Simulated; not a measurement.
# Atoms in CsPbBr₃

CsPbBr₃, cubic, space group Pm3̄m (No. 221), with a = 6.002 Å. The picture shows the structure after relaxing cell and atoms with PBE.

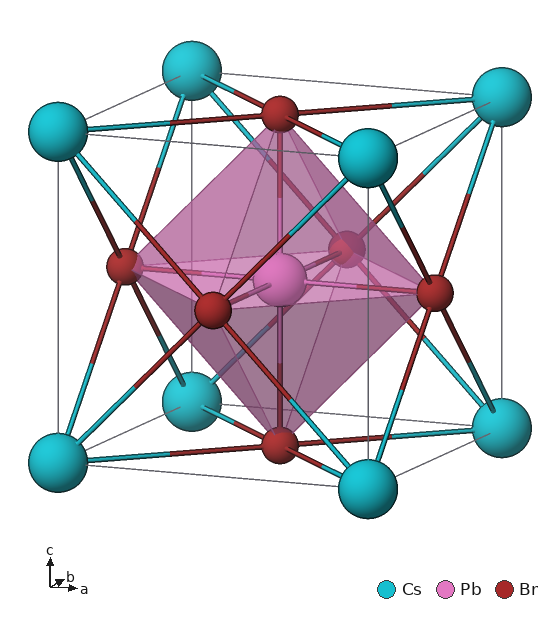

The Pb atoms sit inside the shaded polyhedra. Thin lines mark the conventional cell.

Around each Cs lie twelve Br, at the corners of a regular cuboctahedron, 4.24 Å away. Around each Pb lie six Br, at the corners of a regular octahedron, 3.00 Å away. The CsBr₁₂ cuboctahedra share faces and corners with one another. The PbBr₆ octahedra share corners with one another. Each Br is bound to four Cs and two Pb. Taken together, the bonds run through the whole crystal in three dimensions.

With 1 formula unit in a cell of 216.3 Å³ the density is 4.45 g/cm³.

Run time: 4.2 s on 8 threads of Arm Neoverse V1, shared host (cell relaxation, PBE, CsPbBr3, 5 atoms, k-mesh 8×8×8, cutoff 420 eV).
